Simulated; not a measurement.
```xyz
9
Lattice="7.8413 0.0000 0.0000 -3.9207 6.7908 0.0000 0.0000 0.0000 16.0880" Properties=species:S:1:pos:R:3 pbc="T T T"
Si    0.0000    2.2636    4.5880
Si   -1.9603    5.6590    4.5880
Si    3.9207    2.2636    4.5880
Si    1.9604    5.6590    4.5880
Ge    1.9603    1.1318    4.0000
Ge    0.0000    4.5272    4.0000
Ge    5.8809    1.1318    4.0000
Ge    3.9206    4.5272    4.0000
Mg   -0.3267    2.8295    7.3064
```

A point of a scan over the structure, not its minimum; not relaxed (largest force 0.4 eV/Å); PAW files of the earlier set (soft_1).

These are results of an electronic-structure code, DFT PBE+D3(BJ), scalar-relativistic, plane waves, PAW, not measurements.

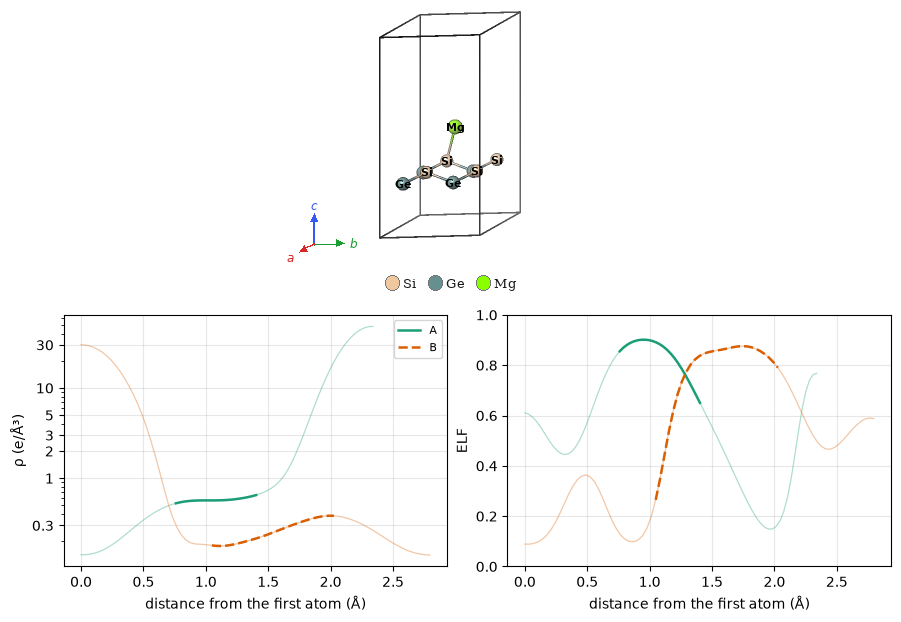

MgSi$_{4}$Ge$_{4}$ (slab). Valence pseudo-density and ELF along straight lines between neighbouring atoms. Thin, pale parts lie inside the atomic spheres. The structure is drawn too.

Core electrons are frozen (PAW), and the valence fields are smoothed inside the atomic spheres.

Q: Which curve belongs to which contact (Mg–Si and Si–Ge)? The first atom named is at distance zero.

A: Curve A: Si–Ge (2.34 Å): the density is about 0.57 e/Å³ at the midpoint; the ELF peaks at about 0.90 between the atoms; a covalent bond. Curve B: Mg–Si (2.80 Å): the density is about 0.21 e/Å³ at the midpoint, with its minimum of 0.18 e/Å³ about 1.1 Å from Mg; the ELF peaks at about 0.90 in the valence shell of Si, 1.0 Å from its nucleus, and is about 0.85 at the midpoint.

Run time: the PBE+D3(BJ) relaxation behind this (9 atoms in its input) needed 5 min of wall time on one thread of Arm Neoverse N1, with a peak memory of 1.1 GiB. The command was `dft run input.yaml --threads 1 --pin off --max-ram 3072MiB --backend cpu --events-out ev --progress --plain --runs-dir out`. The host was shared, so the time is rough. The program was a development build.
